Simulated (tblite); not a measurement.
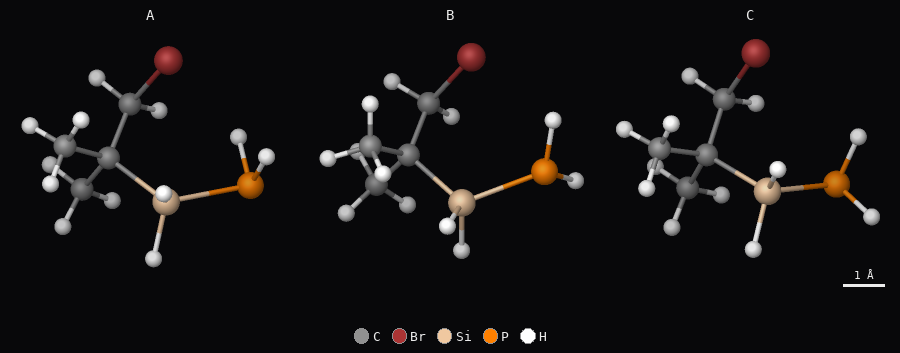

3 geometries from one relaxation of C₄H₁₂BrPSi, in shuffled order. A ball-and-stick model, seen face on.

Computed with tblite, GFN2-xTB geometry optimisation, gas phase. 

Q: Put them in the order of the run, from the start to the converged end.

A: B, A, C. They are steps 0, 109, 196, at +190.4 kJ/mol, +18.1 kJ/mol relative to the last. After 196 geometry steps the energy has fallen by 190.4 kJ/mol. An H atom moves most after the best rigid fit: 2.65 Å. By element the largest moves are H 2.65 Å, P 1.27 Å, Br 0.56 Å, Si 0.44 Å, C 0.30 Å. Some distances before and after: Br–P 3.329 → 4.048 Å, Br–Si 3.572 → 3.392 Å, C–Si 1.846 → 1.926 Å, P–Si 2.164 → 2.240 Å. Among the angles between lasting bonds that change: Si–P–H 117.6° → 94.7°, H–P–H 115.0° → 92.5°, Si–P–H 114.6° → 96.0°. Among other motions, groups turn about C–Si by about 55°, C–C by about 50°. Cost: 1.6 s on 1 thread of Arm Neoverse V2, with other jobs on the host.
